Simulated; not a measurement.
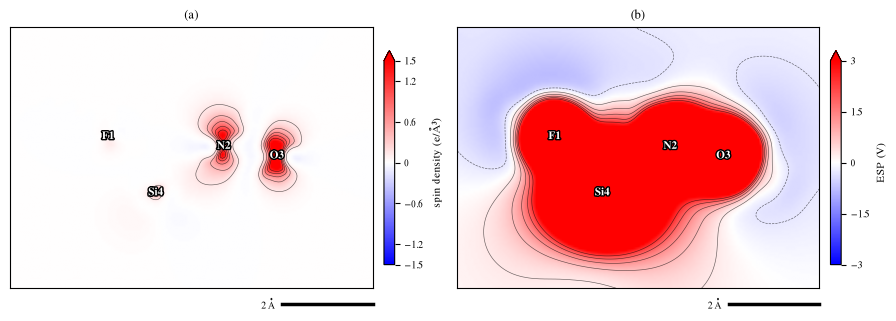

FNOSi (SMILES [O-][N+]#[Si]F) (triplet). (a) spin density (α minus β); (b) molecular electrostatic potential on the molecular plane.

Geometry: PBE0-D3(BJ)/def2-SVP.

These are results of isolated molecule in a Gaussian basis; Kohn-Sham density functional theory, functional PBE0, not measurements.

Input file:

```
crystal:
  periodic: [false, false, false]
  atoms:
    - {symbol: F, position_ang: [-0.112775, 1.589531, -0.089754]}
    - {symbol: N, position_ang: [-0.806559, -0.746847, 0.681119]}
    - {symbol: O, position_ang: [-1.071036, -1.877308, 0.957849]}
    - {symbol: Si, position_ang: [0.181280, 0.069383, -0.594744]}
basis:
  gaussian: {orbitals: def2-TZVPD}
magnetization: {spin_polarized: true, initial_magnetization: 2}
hamiltonian: {xc: pbe0}
output: {forces: true, orbitals: {seedname: orbitals}}
```

Run with:

```sh
dft run input.yaml --threads 1 --pin off --max-ram 2610MiB --events-out events.jsonl --progress --plain --runs-dir runs
```

> What do the fields say about this system?

- Atoms in the plane: F, N, O and Si.
- The unpaired spin (2 electrons) lies mostly on N2 (about 0.8), O3 (about 0.8) and Si4 (about 0.4), in electrons by Hirshfeld's partition.
- Outside the dense part of the molecule the potential is most negative (−0.8 V) near F1.

The run behind this (4 atoms in its input) took 4.5 s (wall time) on one thread of Intel Xeon 6975P-C (Granite Rapids). The host was shared with other jobs. The program was a development build.
